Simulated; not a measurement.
BH5O4Si (SMILES BO[Si](O)(O)O)

Input file:

```
crystal:
  periodic: [false, false, false]
  atoms:
    - {symbol: B, position_ang: [-3.285176, 0.813889, 0.322404]}
    - {symbol: O, position_ang: [-2.234445, 1.382638, 0.954014]}
    - {symbol: O, position_ang: [0.067517, 2.519496, 1.607494]}
    - {symbol: O, position_ang: [0.184703, 0.080793, 0.595937]}
    - {symbol: O, position_ang: [-0.632748, 2.024637, -1.035175]}
    - {symbol: Si, position_ang: [-0.629753, 1.503091, 0.518969]}
    - {symbol: H, position_ang: [-4.365978, 0.872855, 0.867488]}
    - {symbol: H, position_ang: [-3.139288, 0.260425, -0.747621]}
    - {symbol: H, position_ang: [-0.478924, 3.240275, 1.933829]}
    - {symbol: H, position_ang: [0.574480, -0.135218, 1.448077]}
    - {symbol: H, position_ang: [0.174389, 1.881522, -1.537224]}
basis:
  gaussian:
    orbitals: def2-SVPD
magnetization:
  spin_polarized: false
hamiltonian:
  xc: pbe0
output:
  forces: true
  orbitals: {seedname: orbitals}
```

Command:

```sh
dft run input.yaml --threads 2 --pin off --max-ram 5220MiB --events-out events.jsonl --progress --plain --runs-dir runs
```

Geometry: PBE0-D4/def2-SVP.

These are results of isolated molecule in a Gaussian basis; Kohn-Sham density functional theory, functional PBE0, not measurements.

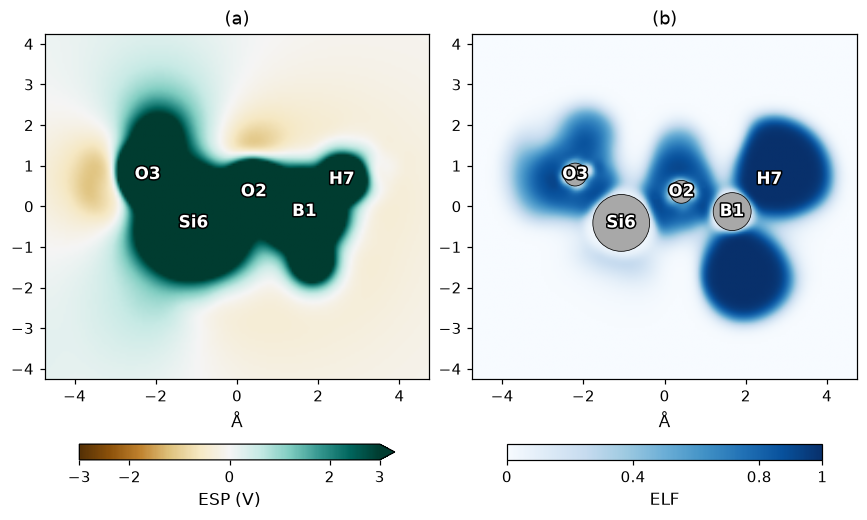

Figure 1. (a) electrostatic potential; (b) electron localisation function on the plane of atoms O2, Si6 and O3. Grey discs cover the atomic cores in the ELF map.

> Describe what can be read from this map.

The section cuts through B, O, Si and H sites. B–O (1.35 Å): the ELF peaks at about 0.90 between the atoms: a short, strongly polar bond. Si–O (1.67 Å): the ELF peaks at about 0.90 between the atoms, as expected for a shared but strongly polarised pair. B–H (1.21 Å): the ELF climbs to about 1 towards the hydrogen, as it does in any bond to H: an ordinary covalent bond to hydrogen. The ELF also peaks beside O3 and O2, away from the bonds: lone-pair regions. In this plane, outside the dense part of the molecule, the potential is most negative (−1.2 V) near O3.

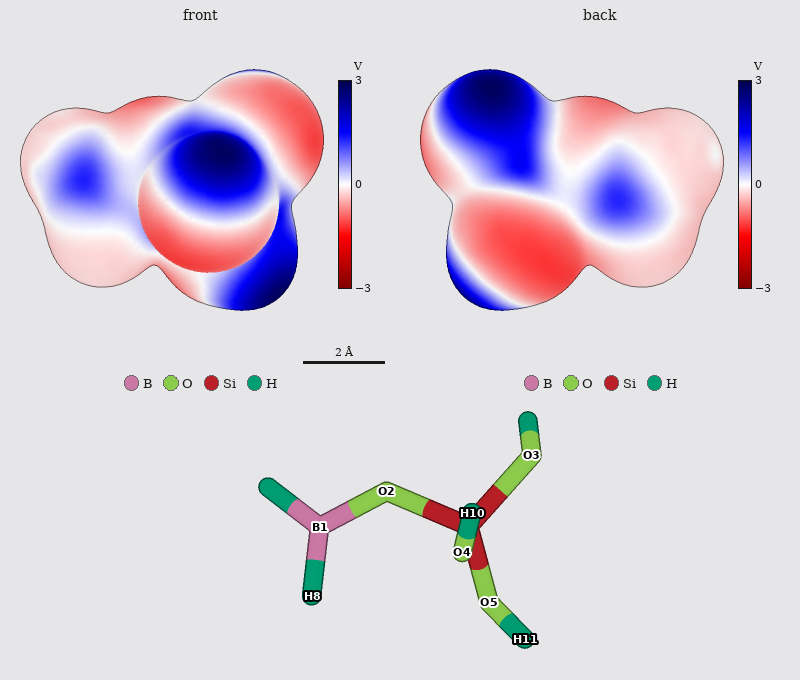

Figure 2. The electrostatic potential painted on the density surface at 0.002 e/bohr³, seen from the front and from behind; red is negative and blue positive. The bare structure is drawn below in the same view.

> Which sites attract a positive test charge, and which a negative one?

A positive charge is drawn to the negative regions and a negative charge to the positive ones. The most negative region (about −1.2 V) lies over O4 and O5, the most positive (about +2.8 V) over H9, H10 and H11.

> What dipole moment does the calculation give?

Its dipole moment is 1.66 D.

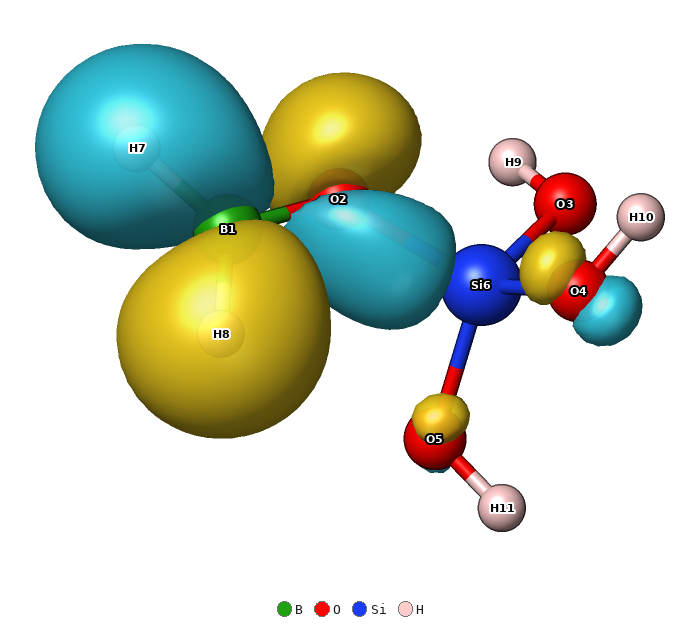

Figure 3. The HOMO at ±0.1 Å⁻³ᐟ² (yellow and cyan are the two phases), seen at an oblique angle.

> Describe this orbital and give its energy.

By Hirshfeld shares it lies mainly on B1 (about 25 %), O2 (about 25 %), H8 (about 20 %) and H7 (about 20 %). Its energy is −8.41 eV.

Timing: the run behind this (11 atoms in its input) took 6.3 s on 2 threads of Arm Neoverse V1. The host was shared, and the program was a development build.
